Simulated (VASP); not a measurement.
Geometry relaxation of Si₄I (part 1 of 4)

- system: Si₄I (slab, 10 atoms in the cell)
- method: Kohn-Sham DFT of a periodic cell, PBE, VASP PAW PBE potentials, recommended, no spin polarisation (VASP 6.6.1)

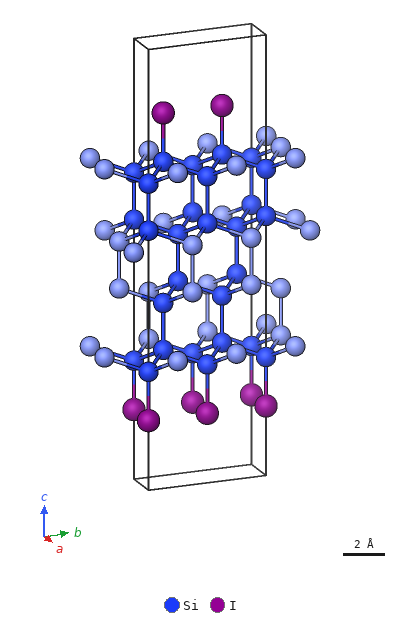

The structure as given in the input (ball-and-stick view of the 1 × 2 repeat of the cell, with the vacuum cut short, seen slightly off an axis; neighbours outside the cell are drawn fainter).

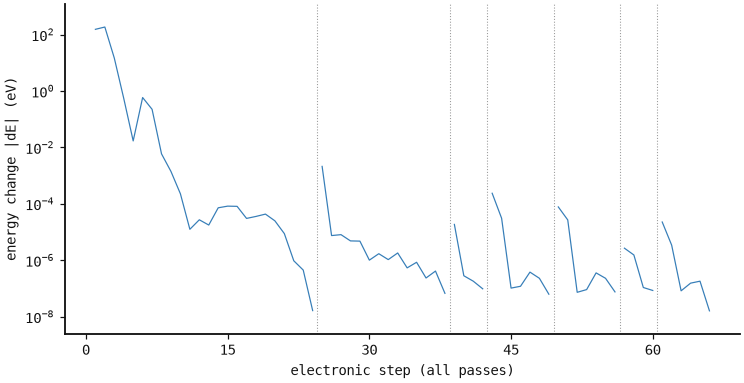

Convergence of the self-consistent field: energy change |dE| against the electronic step. Each stretch between dotted lines is the SCF of one geometry step of a relaxation. The 7 ionic steps take 4 to 24 electronic steps each. The density is held fixed in the first few steps, and dE rises again when its update begins.

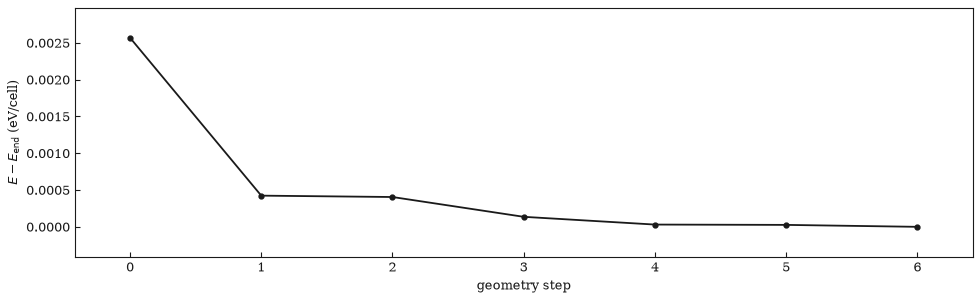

Progress of the relaxation, step by step (steps are counted from 0). The energy falls by 2.6 meV per cell of the calculation in 6 geometry steps. Largest force component: 0.16 eV/Å at the start, 0.0026 eV/Å at the end. The largest moves, 0.009 Å, are those of Si2 and Si7. By element the largest moves are Si 0.009 Å, I 0.002 Å. The lattice vectors keep their values. Among the contacts that change: Si1–Si2 2.366 → 2.361 Å, Si1–I10 2.460 → 2.466 Å, Si2–Si3 2.366 → 2.371 Å. (Atoms are counted from 1 in the order of the input.)

The input that produced these results follows, with the program's output.

## INCAR
```
ALGO     = Normal         # electronic algorithm
DIPOL    = 0.5 0.5 0.500
EDIFF    = 1E-7           # SCF threshold, eV
EDIFFG   = -0.01          # ionic threshold
ENCUT    = 230            # plane-wave cutoff, eV
GGA      = PE             # functional
IBRION   = 2              # ionic algorithm
IDIPOL   = 3            
ISIF     = 2              # what is computed and relaxed
ISMEAR   = 0              # smearing method
KPAR     = 4            
LASPH    = True           # aspherical terms in the spheres
LCHARG   = False          # write CHGCAR
LDIPOL   = True         
LREAL    = False          # projectors in reciprocal space
LWAVE    = False          # write WAVECAR
NELM     = 120            # most SCF steps
NSW      = 90             # ionic steps
PREC     = Accurate       # precision mode
SIGMA    = 0.03           # smearing width, eV
```

## KPOINTS
```
k-points
0
Gamma
  8 8 1
```

## POSCAR
```
Si4I
1.0
    3.8642395700      0.0000000000      0.0000000000
   -1.9321197400      3.3465296800      0.0000000000
    0.0000000000      0.0000000000     29.1741467700
Si I
8 2
Direct
    0.0000000000      0.0000000000      0.3242597000
    0.6666670000      0.3333330000      0.3512969300
    0.6666670000      0.3333330000      0.4324086400
    0.3333330000      0.6666670000      0.4594458700
    0.3333330000      0.6666670000      0.5405575700
    0.0000000000      0.0000000000      0.5675948100
    0.0000000000      0.0000000000      0.6487030700
    0.6666670000      0.3333330000      0.6757403000
    0.6666670000      0.3333330000      0.7600615300
    0.0000000000      0.0000000000      0.2399384700
```

Launch command:
```bash
cat potpaw_PBE.64/Si/POTCAR potpaw_PBE.64/I/POTCAR > POTCAR
mpirun -np 4 vasp_std > vasp.out
```

## OSZICAR
```
N       E                     dE             d eps       ncg     rms          rms(c)
DAV:   1     0.154706799588E+03    0.15471E+03   -0.10783E+04   588   0.647E+02
DAV:   2    -0.320312048142E+02   -0.18674E+03   -0.18173E+03   819   0.159E+02
DAV:   3    -0.468779808037E+02   -0.14847E+02   -0.14517E+02   735   0.462E+01
DAV:   4    -0.474290525781E+02   -0.55107E+00   -0.54822E+00   864   0.997E+00
DAV:   5    -0.474461206136E+02   -0.17068E-01   -0.17051E-01   796   0.153E+00    0.133E+01
DAV:   6    -0.468559439919E+02    0.59018E+00   -0.58120E-01   800   0.420E+00    0.764E+00
DAV:   7    -0.466302991487E+02    0.22564E+00   -0.86280E-01   678   0.373E+00    0.140E+00
DAV:   8    -0.466362346544E+02   -0.59355E-02   -0.46966E-02   816   0.988E-01    0.639E-01
DAV:   9    -0.466348260403E+02    0.14086E-02   -0.46924E-03   694   0.297E-01    0.392E-01
DAV:  10    -0.466345989666E+02    0.22707E-03   -0.41786E-03   686   0.271E-01    0.868E-02
DAV:  11    -0.466346115102E+02   -0.12544E-04   -0.49477E-04   734   0.100E-01    0.929E-02
DAV:  12    -0.466345842551E+02    0.27255E-04   -0.19608E-04   726   0.682E-02    0.244E-02
DAV:  13    -0.466346020022E+02   -0.17747E-04   -0.69777E-05   726   0.352E-02    0.254E-02
DAV:  14    -0.466346745736E+02   -0.72571E-04   -0.24868E-05   684   0.211E-02    0.119E-02
DAV:  15    -0.466347575931E+02   -0.83019E-04   -0.28549E-05   684   0.197E-02    0.114E-02
DAV:  16    -0.466348392647E+02   -0.81672E-04   -0.12469E-05   684   0.148E-02    0.438E-03
DAV:  17    -0.466348697340E+02   -0.30469E-04   -0.60120E-06   700   0.884E-03    0.384E-03
DAV:  18    -0.466349056042E+02   -0.35870E-04   -0.10103E-06   700   0.508E-03    0.174E-03
DAV:  19    -0.466349489545E+02   -0.43350E-04   -0.13503E-06   658   0.389E-03    0.141E-03
DAV:  20    -0.466349739991E+02   -0.25045E-04   -0.11440E-06   657   0.275E-03    0.112E-03
DAV:  21    -0.466349828221E+02   -0.88230E-05   -0.35388E-07   612   0.180E-03    0.311E-04
DAV:  22    -0.466349837809E+02   -0.95887E-06   -0.33394E-08   515   0.664E-04    0.342E-04
DAV:  23    -0.466349842299E+02   -0.44898E-06   -0.18908E-08   471   0.485E-04    0.114E-04
DAV:  24    -0.466349842463E+02   -0.16390E-07   -0.20872E-09   434   0.205E-04
   1 F= -.46634984E+02 E0= -.46634984E+02  d E =-.466350E+02
       N       E                     dE             d eps       ncg     rms          rms(c)
DAV:   1    -0.466371169124E+02   -0.21327E-02   -0.55789E-02   580   0.106E+00    0.311E-01
DAV:   2    -0.466371244271E+02   -0.75146E-05   -0.37615E-03   720   0.301E-01    0.837E-02
DAV:   3    -0.466371325203E+02   -0.80932E-05   -0.54490E-04   790   0.963E-02    0.443E-02
DAV:   4    -0.466371276594E+02    0.48610E-05   -0.26218E-05   808   0.247E-02    0.279E-02
DAV:   5    -0.466371228878E+02    0.47716E-05   -0.19383E-05   707   0.221E-02    0.112E-02
DAV:   6    -0.466371238982E+02   -0.10104E-05   -0.54522E-06   840   0.113E-02    0.782E-03
DAV:   7    -0.466371256066E+02   -0.17085E-05   -0.77676E-07   686   0.380E-03    0.373E-03
DAV:   8    -0.466371266616E+02   -0.10550E-05   -0.51282E-08   457   0.110E-03    0.203E-03
DAV:   9    -0.466371284760E+02   -0.18144E-05   -0.71224E-08   476   0.123E-03    0.705E-04
DAV:  10    -0.466371290133E+02   -0.53736E-06   -0.13508E-08   447   0.576E-04    0.531E-04
DAV:  11    -0.466371298620E+02   -0.84869E-06   -0.94311E-09   434   0.440E-04    0.229E-04
DAV:  12    -0.466371300973E+02   -0.23527E-06   -0.20393E-09   429   0.220E-04    0.148E-04
DAV:  13    -0.466371305111E+02   -0.41387E-06   -0.37879E-09   401   0.273E-04    0.985E-05
DAV:  14    -0.466371305783E+02   -0.67118E-07   -0.11200E-09   412   0.155E-04
   2 F= -.46637131E+02 E0= -.46637131E+02  d E =-.214633E-02
       N       E                     dE             d eps       ncg     rms          rms(c)
DAV:   1    -0.466371491854E+02   -0.18674E-04   -0.40672E-04   590   0.903E-02    0.267E-02
DAV:   2    -0.466371489031E+02    0.28224E-06   -0.27270E-05   712   0.256E-02    0.722E-03
DAV:   3    -0.466371490843E+02   -0.18118E-06   -0.39423E-06   819   0.817E-03    0.385E-03
DAV:   4    -0.466371491816E+02   -0.97232E-07   -0.15905E-07   489   0.207E-03
   3 F= -.46637149E+02 E0= -.46637149E+02  d E =-.216494E-02
       N       E                     dE             d eps       ncg     rms          rms(c)
DAV:   1    -0.466373869325E+02   -0.23785E-03   -0.67087E-03   590   0.328E-01    0.652E-02
DAV:   2    -0.466374177652E+02   -0.30833E-04   -0.40852E-04   736   0.879E-02    0.213E-02
DAV:   3    -0.466374178683E+02   -0.10307E-06   -0.23335E-05   743   0.224E-02    0.128E-02
DAV:   4    -0.466374177487E+02    0.11955E-06   -0.25260E-06   803   0.705E-03    0.451E-03
DAV:   5    -0.466374181286E+02   -0.37990E-06   -0.10095E-06   736   0.511E-03    0.245E-03
DAV:   6    -0.466374183581E+02   -0.22950E-06   -0.19619E-07   455   0.210E-03    0.161E-03
DAV:   7    -0.466374184206E+02   -0.62532E-07   -0.85252E-08   473   0.150E-03
   4 F= -.46637418E+02 E0= -.46637418E+02  d E =-.269239E-03
       N       E                     dE             d eps       ncg     rms          rms(c)
DAV:   1    -0.466374962402E+02   -0.77882E-04   -0.58428E-03   590   0.306E-01    0.615E-02
DAV:   2    -0.466375232027E+02   -0.26962E-04   -0.35773E-04   736   0.823E-02    0.193E-02
DAV:   3    -0.466375232758E+02   -0.73095E-07   -0.20345E-05   730   0.209E-02    0.117E-02
DAV:   4    -0.466375231845E+02    0.91275E-07   -0.22044E-06   803   0.657E-03    0.427E-03
DAV:   5    -0.466375235414E+02   -0.35689E-06   -0.87499E-07   744   0.472E-03    0.225E-03
DAV:   6    -0.466375237708E+02   -0.22943E-06   -0.16980E-07   431   0.197E-03    0.145E-03
DAV:   7    -0.466375238464E+02   -0.75578E-07   -0.75727E-08   463   0.141E-03
   5 F= -.46637524E+02 E0= -.46637524E+02  d E =-.374665E-03
       N       E                     dE             d eps       ncg     rms          rms(c)
DAV:   1    -0.466375264502E+02   -0.26794E-05   -0.31866E-04   600   0.714E-02    0.147E-02
DAV:   2    -0.466375279905E+02   -0.15402E-05   -0.19609E-05   744   0.192E-02    0.426E-03
DAV:   3    -0.466375280987E+02   -0.10817E-06   -0.11002E-06   740   0.487E-03    0.261E-03
DAV:   4    -0.466375281836E+02   -0.84915E-07   -0.99647E-08   415   0.153E-03
   6 F= -.46637528E+02 E0= -.46637528E+02  d E =-.379002E-03
       N       E                     dE             d eps       ncg     rms          rms(c)
DAV:   1    -0.466375508500E+02   -0.22751E-04   -0.11839E-03   598   0.134E-01    0.175E-02
DAV:   2    -0.466375542894E+02   -0.34393E-05   -0.60662E-05   720   0.367E-02    0.566E-03
DAV:   3    -0.466375542069E+02    0.82475E-07   -0.46075E-06   781   0.878E-03    0.354E-03
DAV:   4    -0.466375543611E+02   -0.15419E-06   -0.48385E-07   692   0.283E-03    0.260E-03
DAV:   5    -0.466375545423E+02   -0.18124E-06   -0.85511E-08   464   0.150E-03    0.383E-04
DAV:   6    -0.466375545584E+02   -0.16075E-07   -0.33009E-08   380   0.928E-04
   7 F= -.46637555E+02 E0= -.46637555E+02  d E =-.263748E-04
```

## Parts of OUTCAR
```
EDIFF = 1E-7
   EDIFFG = -0.01
   ENCUT = 230
   GGA = PE
   IBRION = 2
   ISIF = 2
   ISMEAR = 0
   LASPH = True
   LREAL = False
   NELM = 120
   NSW = 90
   PREC = Accurate

 ion  position               nearest neighbor table
   1  0.000  0.000  0.324-   2 2.37   2 2.37   2 2.37  10 2.46
   2  0.667  0.333  0.351-   1 2.37   1 2.37   1 2.37   3 2.37
   3  0.667  0.333  0.432-   4 2.37   4 2.37   4 2.37   2 2.37
   4  0.333  0.667  0.459-   3 2.37   3 2.37   3 2.37   5 2.37
   5  0.333  0.667  0.541-   6 2.37   6 2.37   6 2.37   4 2.37
   6  0.000  0.000  0.568-   7 2.37   5 2.37   5 2.37   5 2.37
   7  0.000  0.000  0.649-   6 2.37   8 2.37   8 2.37   8 2.37
   8  0.667  0.333  0.676-   7 2.37   7 2.37   7 2.37   9 2.46
   9  0.667  0.333  0.760-   8 2.46
  10  0.000  0.000  0.240-   1 2.46

  LATTYP: Found a hexagonal cell.
 ALAT       =     3.8642395700
 C/A-ratio  =     7.5497769332

  Lattice vectors:

 A1 = (   3.8642395700,   0.0000000000,   0.0000000000)
 A2 = (  -1.9321197400,   3.3465296800,   0.0000000000)
 A3 = (   0.0000000000,   0.0000000000,  29.1741467700)

Analysis of symmetry for initial positions (statically):
=====================================================================
 Subroutine PRICEL returns:
 Original cell was already a primitive cell.

 Routine SETGRP: Setting up the symmetry group for a
 hexagonal supercell.

 Subroutine GETGRP returns: Found 12 space group operations
 (whereof  6 operations were pure point group operations)
 out of a pool of 24 trial point group operations.

The static configuration has the point symmetry C_3v.
 The point group associated with its full space group is D_3d.

Analysis of symmetry for dynamics (positions and initial velocities):
=====================================================================
 Subroutine PRICEL returns:
 Original cell was already a primitive cell.

 Routine SETGRP: Setting up the symmetry group for a
 hexagonal supercell.

 Subroutine GETGRP returns: Found 12 space group operations
 (whereof  6 operations were pure point group operations)
 out of a pool of 24 trial point group operations.

The dynamic configuration has the point symmetry C_3v.
 The point group associated with its full space group is D_3d.

 Subroutine INISYM returns: Found 12 space group operations
 (whereof  6 operations are pure point group operations),
 and found     1 'primitive' translations

----------------------------------------------------------------------------------------

                                     Primitive cell

  volume of cell :     377.2740

  direct lattice vectors                    reciprocal lattice vectors
     3.864239570  0.000000000  0.000000000     0.258783127  0.149408503  0.000000000
    -1.932119740  3.346529680  0.000000000     0.000000000  0.298817012  0.000000000
     0.000000000  0.000000000 29.174146770     0.000000000  0.000000000  0.034276924

  length of vectors
     3.864239570  3.864239587 29.174146770     0.298817013  0.298817012  0.034276924

  position of ions in fractional coordinates (direct lattice)
     0.000000000  0.000000000  0.324259700
     0.666667000  0.333333000  0.351296930
     0.666667000  0.333333000  0.432408640
     0.333333000  0.666667000  0.459445870
     0.333333000  0.666667000  0.540557570
     0.000000000  0.000000000  0.567594810
     0.000000000  0.000000000  0.648703070
     0.666667000  0.333333000  0.675740300
     0.666667000  0.333333000  0.760061530
     0.000000000  0.000000000  0.239938470

  ion indices of the primitive-cell ions
   primitive index   ion index
                 1           1
                 2           2
                 3           3
                 4           4
                 5           5
                 6           6
                 7           7
                 8           8
                 9           9
                10          10

----------------------------------------------------------------------------------------

 KPOINTS: k-points

Automatic generation of k-mesh.
 Grid dimensions read from file:
 generate k-points for:    8    8    1

 Generating k-lattice:

  Cartesian coordinates                     Fractional coordinates (reciprocal lattice)
     0.032347891  0.018676063  0.000000000     0.125000000  0.000000000  0.000000000
     0.000000000  0.037352127  0.000000000     0.000000000  0.125000000  0.000000000
     0.000000000  0.000000000  0.034276924     0.000000000  0.000000000  1.000000000

  Length of vectors
     0.037352127  0.037352127  0.034276924

  Shift w.r.t. Gamma in fractional coordinates (k-lattice)
     0.000000000  0.000000000  0.000000000

 Subroutine IBZKPT returns following result:
 ===========================================

 Found     10 irreducible k-points:

 Following reciprocal coordinates:
            Coordinates               Weight
  0.000000  0.000000  0.000000      1.000000
  0.125000  0.000000  0.000000      6.000000
  0.250000  0.000000  0.000000      6.000000
  0.375000  0.000000  0.000000      6.000000
  0.500000  0.000000  0.000000      3.000000
  0.125000  0.125000  0.000000      6.000000
  0.250000  0.125000  0.000000     12.000000
  0.375000  0.125000  0.000000     12.000000
  0.250000  0.250000  0.000000      6.000000
  0.375000  0.250000  0.000000      6.000000
```

Run time: the PBE relaxation behind this (10 atoms in its input) took 49 s of wall time on 4 MPI ranks of Intel Xeon Platinum 8559C (Emerald Rapids). The host was shared, so the time is rough.
